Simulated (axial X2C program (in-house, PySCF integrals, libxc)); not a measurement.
# AcAl⁺: relativistic diatomic calculation

System: AcAl⁺. The reference is closed-shell AcAl; the roots are the vertical energies to take an electron from it, which leaves states of AcAl⁺. The distance is the PBE0 minimum at charge 0.
Method: EOM-IP-CCSD, two-component X2C with atomic mean-field Coulomb and Gaunt terms, Ac dyall-cv3z, Al dyall-v3z (cores contracted) (axial X2C program (in-house, PySCF integrals, libxc)).

The program's output:
```
two-component X2C + atomic mean field  HF
basis functions 251  fitting functions 1249  grid points 5085
iter        total energy     max residual
   1     -25964.500251549     1.74e+01
   2     -25965.526434060     1.57e+01
   3     -25966.191335872     1.36e+01
   4     -25966.907571901     8.71e+00
   5     -25967.401573433     1.60e+00
   6     -25967.467193608     9.10e-01
   7     -25967.516269084     7.95e-01
   8     -25967.531156809     6.59e-01
   9     -25967.539310886     2.32e-01
  10     -25967.541532657     4.23e-02
  11     -25967.542488171     8.41e-02
  12     -25967.542916292     4.87e-02
  13     -25967.543093207     1.82e-02
  14     -25967.543186060     1.95e-02
  15     -25967.543250432     9.76e-03
  16     -25967.543289607     6.98e-03
  17     -25967.543309572     3.80e-03
  18     -25967.543319101     3.29e-03
  19     -25967.543323899     1.61e-03
  20     -25967.543326065     1.24e-03
  21     -25967.543326866     7.49e-04
  22     -25967.543327108     2.59e-04
  23     -25967.543327178     2.24e-04
  24     -25967.543327203     9.20e-05
  25     -25967.543327213     1.02e-04
  26     -25967.543327217     9.92e-05
  27     -25967.543327220     3.62e-05
  28     -25967.543327221     3.21e-05
  29     -25967.543327222     5.97e-05
  30     -25967.543327222     4.88e-05
  31     -25967.543327223     1.82e-05
  32     -25967.543327223     1.06e-05
  33     -25967.543327223     1.45e-05
  34     -25967.543327223     5.69e-06
  35     -25967.543327223     1.09e-06
converged
one-electron -35678.13571470  Coulomb 10004.08386013  exact exchange -468.16153148  xc functional 0.00000000  nuclear repulsion 201.79895617  atomic mean-field constant -27.12889735
correlated 14  virtual 308  natural virtual 92  E(MP2) -0.284813043  MP2 remainder -0.025112846
iter   CCSD correlation   residual
   1     -0.273041568   1.90e-01
   2     -0.284234235   9.68e-02
   3     -0.287337841   5.34e-02
   4     -0.287736451   2.91e-02
   5     -0.288175042   1.53e-02
   6     -0.288269309   8.17e-03
   7     -0.288275583   4.64e-03
   8     -0.288327114   3.57e-03
   9     -0.288301993   2.90e-03
  10     -0.288332097   2.24e-03
  11     -0.288320044   1.54e-03
  12     -0.288333227   1.09e-03
  13     -0.288335857   7.00e-04
  14     -0.288338414   4.05e-04
  15     -0.288340882   2.14e-04
  16     -0.288341729   1.06e-04
  17     -0.288341831   5.47e-05
  18     -0.288342076   3.23e-05
  19     -0.288341983   2.00e-05
  20     -0.288342074   1.32e-05
  21     -0.288342022   9.51e-06
  22     -0.288342034   6.97e-06
(T) -0.016871612821273113  T1 0.0544  D1 0.1331  max T2 0.134
EOM-IP-CCSD roots
2*Omega      energy/Eh   energy/eV  one-particle weight
    1       0.21211829      5.7720      0.938
    1       0.21820397      5.9376      0.912
    1       0.27384930      7.4518      0.001
    1       0.28140815      7.6575      0.008
    3       0.26762953      7.2826      0.000
    3       0.27592540      7.5083      0.000
    3       0.28150549      7.6602      0.000
    5       0.28068061      7.6377      0.000
```

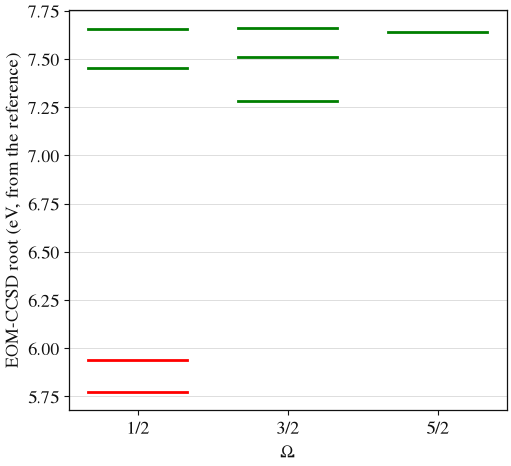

**Figure 1.** EOM-CCSD roots by Ω at 3.03 Å; roots whose one-particle weight is under 0.8 have the second colour. The lowest has Ω = 1/2 and lies at 5.772 eV, with one-particle weight 0.94. 6 of the 8 roots are less well described at this level.

Input file:
```
{"zs": [89, 13], "q": 1, "bas": ["dyall-cv3z", "dyall-v3z"], "r0": 3.12, "eom": "ip", "rq": 0, "thr": -2.0, "nmax": 95, "grid": [1, 0.96, 1.045, 0.92, 1.09, 1.15]}
```

The line is the task of a batch: nuclear charges, charge, bases, a first guess of the distance and further settings. This report covers the levels named above. The log is that of the reference distance 3.034 Å.

Launched within a batch (the task file carries these settings):
```bash
python <driver script> task.json out
```

Results in brief:

- outcome: converged
- HF energy of the reference AcAl: −25967.54333 hartree
- MP2 energy of the reference AcAl: −25967.82814 hartree
- CCSD energy of the reference AcAl (with the MP2 share of the virtual spinors left out of the coupled-cluster step): −25967.85678 hartree
- CCSD(T) energy of the reference AcAl: −25967.87365 hartree
- T1 diagnostic (spinor form; for a closed shell √2 times the usual value): 0.054
- hardware: 1 thread of Arm Neoverse V2, 24 GiB of memory available, shared host
- wall time: 14 s
- peak memory: 0.95 GiB
